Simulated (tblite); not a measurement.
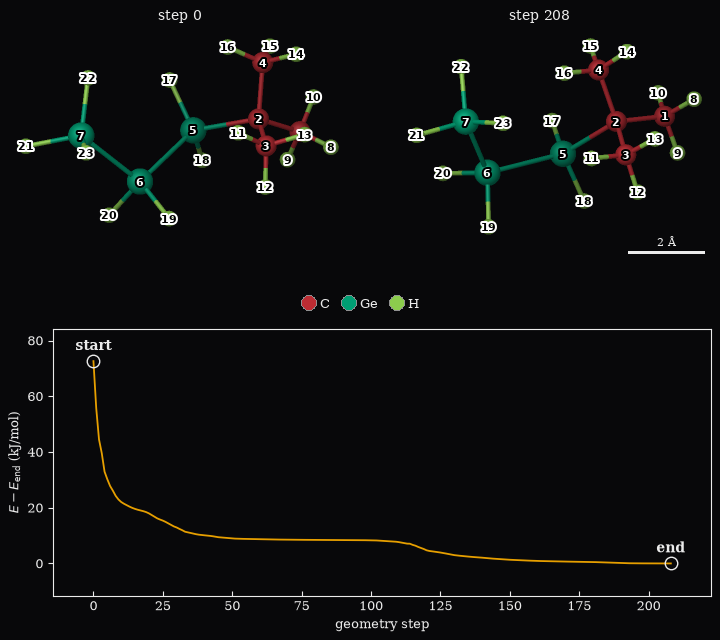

First and last geometry of a relaxation of C4H16Ge3, with the history of the run. A ball-and-stick model, seen at a tilt.

Level of theory: tblite 0.8.0, GFN2-xTB geometry optimisation, gas phase. 

**What do the curves and the structures tell?**

It converged. After 208 geometry steps the energy has fallen by 72.6 kJ/mol. The largest move after the best rigid fit is that of H23, 1.73 Å. Largest moves by element: H 1.73 Å, Ge 0.76 Å, C 0.72 Å. Some distances before and after: C2–Ge5 1.934 → 2.015 Å, Ge7–H23 1.565 → 1.504 Å, Ge7–H21 1.553 → 1.500 Å, Ge5–H18 1.569 → 1.517 Å. Among the angles between lasting bonds that change: Ge6–Ge7–H23 108.3° → 114.1°, H14–C4–H16 113.5° → 107.9°, C2–C4–H15 105.3° → 110.6°. Among other motions, groups turn about Ge5–Ge6 by about 65°, Ge6–Ge7 by about 60°, C2–Ge5 by about 45°.

A run of the GFN2-xTB geometry optimisation behind this (23 atoms in its input) took 1.8 s on one thread of Arm Neoverse V2, with a peak memory of 0.18 GiB. The host was shared, so the time is rough.
